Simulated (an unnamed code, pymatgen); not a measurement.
# Indexing a powder pattern

The list is the powder pattern of one crystalline phase, taken with neutrons of λ = 1.494 Å. It contains Br, Zn, Mg and N. Its calculated density is 3.17 g/cm³.

Simulated with pymatgen: kinematic powder neutron diffraction, constant wavelength, bound coherent scattering lengths of natural elements, Lorentz factor 1/(sin² θ cos θ), nuclear scattering alone; isotropic B of 1 Å² (Br), 1.13 Å² (Zn), 1.25 Å² (Mg) and 1.61 Å² (N). Listed are the 25 strongest lines between 1° and 40°, the first 22.

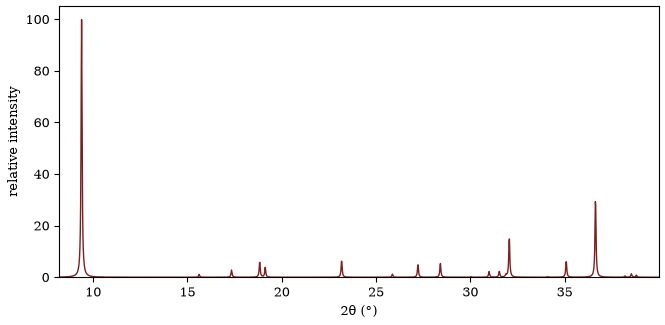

| 2θ (°) | d (Å) | I |
| --- | --- | --- |
| 9.383 | 9.1328 | 100.0 |
| 15.617 | 5.4981 | 1.1 |
| 17.335 | 4.9568 | 2.8 |
| 18.830 | 4.5664 | 6.0 |
| 19.122 | 4.4974 | 3.8 |
| 23.174 | 3.7191 | 6.6 |
| 25.867 | 3.3375 | 1.2 |
| 27.221 | 3.1744 | 5.1 |
| 28.409 | 3.0443 | 5.4 |
| 30.036 | 2.8828 | 0.2 |
| 30.987 | 2.7964 | 0.6 |
| 30.996 | 2.7956 | 1.6 |
| 31.534 | 2.7491 | 2.3 |
| 31.885 | 2.7196 | 0.8 |
| 31.930 | 2.7159 | 0.2 |
| 32.064 | 2.7048 | 15.5 |
| 34.103 | 2.5475 | 0.2 |
| 35.084 | 2.4784 | 6.4 |
| 36.637 | 2.3767 | 30.9 |
| 38.195 | 2.2832 | 0.5 |
| 38.537 | 2.2637 | 1.3 |
| 38.804 | 2.2487 | 0.8 |

Q: What are the crystal system, the lattice parameters and the possible space groups?

A cell with monoclinic axes accounts for every line: 1/d² = h²a*² + k²b*² + l²c*² + 2hl a*c* cos β*. Least squares over the listed lines gives a*² = 0.033081, b*² = 0.087249, c*² = 0.011989 and 2a*c* cos β* = 0.004369 Å⁻².

| 2θ (°) | 1/d² obs | hkl | 1/d² calc |
| --- | --- | --- | --- |
| 9.383 | 0.01199 | 001 | 0.01199 |
| 15.617 | 0.03308 | 100 | 0.03308 |
| 17.335 | 0.04070 | 1 0 -1 | 0.04070 |
| 18.830 | 0.04796 | 002 | 0.04796 |
| 19.122 | 0.04944 | 101 | 0.04944 |
| 23.174 | 0.07230 | 1 0 -2 | 0.07230 |
| 25.867 | 0.08978 | 102 | 0.08978 |
| 27.221 | 0.09924 | 011 | 0.09924 |
| 28.409 | 0.10791 | 003 | 0.10791 |
| 30.036 | 0.12033 | 110 | 0.12033 |
| 30.987 | 0.12788 | 1 0 -3 | 0.12788 |
| 30.996 | 0.12795 | 1 1 -1 | 0.12795 |
| 31.534 | 0.13232 | 200 | 0.13232 |
| 31.885 | 0.13520 | 012 | 0.13521 |
| 31.930 | 0.13558 | 2 0 -1 | 0.13557 |
| 32.064 | 0.13669 | 111 | 0.13669 |
| 34.103 | 0.15409 | 103 | 0.15409 |
| 35.084 | 0.16280 | 2 0 -2 | 0.16280 |
| 36.637 | 0.17703 | 112 | 0.17703 |
| 38.195 | 0.19183 | 004 | 0.19183 |
| 38.537 | 0.19515 | 013 | 0.19515 |
| 38.804 | 0.19776 | 202 | 0.19776 |

Cell: a = 5.5315 Å, b = 3.3855 Å, c = 9.1882 Å, β = 96.30°; volume 171.0 Å³. Other choices of a and c in the same plane describe the same lattice.

In the true structure no condition holds for general hkl: the lattice is primitive. The space group sets no further condition on zones or rows. Absences alone leave P2, Pm and P2/m; intensities must choose among them. The listed lines don't settle it: they also obey conditions that the true group lacks (for one, 0k0: k=2n), since the lines that break them are weak, overlapped or out of range. Groups such as P2_1 and P2_1/m, each with conditions of its own, can't be excluded from this list.

The cell's mass is ρV/1.6605 = 326 u, which 1 × Mg3ZnBr2N2 (326.15 u each) matches.

The structure behind the pattern is Mg3ZnBr2N2 in Pm (no. 6):

| site | atom | x | y | z |
| --- | --- | --- | --- | --- |
| 1b | Br | 0.5380 | 1/2 | 0.1779 |
| 1a | Br | 0.9565 | 0 | 0.8314 |
| 1b | Zn | 0.3364 | 1/2 | 0.4094 |
| 1a | Mg | 0.1723 | 0 | 0.5968 |
| 1b | Mg | 0.7197 | 1/2 | 0.6253 |
| 1a | Mg | 0.7871 | 0 | 0.3762 |
| 1b | N | 0.0011 | 1/2 | 0.4793 |
| 1a | N | 0.5153 | 0 | 0.5279 |

A made-up structure: cell and coordinates come from a PBE relaxation of a made-up starting structure.

Wall times of the underlying runs (Mg3ZnBr2N2), all on 4 threads of AMD EPYC 9B45 (Zen 5), shared host:

| program | run | level | atoms | k-mesh | cutoff | wall time |
| --- | --- | --- | --- | --- | --- | --- |
| pymatgen | neutron powder pattern | – | – | – | – | 0.91 s |
| unnamed code | cell relaxation | PBE | 8 | 5×8×4 | 420 eV | 1.8 min |

[A formula made up here can match a known compound.]
